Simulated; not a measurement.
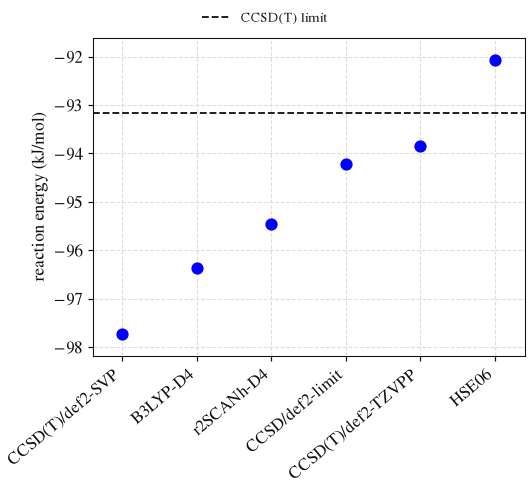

Electronic reaction energy of AlSiN₂H₅ ([NH2][Al]1[NH][SiH2]1) + HF (F) → AlSiNH₃F ([F][Al]1[NH][SiH2]1) + NH₃ (N) (SMILES in brackets) at several levels (functionals in def2-TZVPP unless a basis is named), isolated molecules at PBE0-D4 triple-zeta geometries, minima by their frequencies, no zero-point or thermal terms. The line is frozen-core CCSD(T) at the basis limit (MP2 extrapolated from triple and quadruple zeta, plus CCSD(T) less MP2 in a smaller set). No dispersion term is added to HSE06. The distance of CCSD(T)/def2-SVP and CCSD(T)/def2-TZVPP to the limit includes basis error.

Question: What range do the values span, the line included?

Answer: From −97.7 kJ/mol (CCSD(T)/def2-SVP) to −92.1 kJ/mol (HSE06).

Question: Give the values.

Answer:
```csv
level,kJ/mol,less CCSD(T) limit
CCSD(T)/def2-SVP,−97.7,−4.6
B3LYP-D4,−96.4,−3.2
r2SCANh-D4,−95.5,−2.3
CCSD/def2-limit,−94.2,−1.1
CCSD(T)/def2-TZVPP,−93.8,−0.7
HSE06,−92.1,1.1
CCSD(T) limit,−93.2,0.0
```
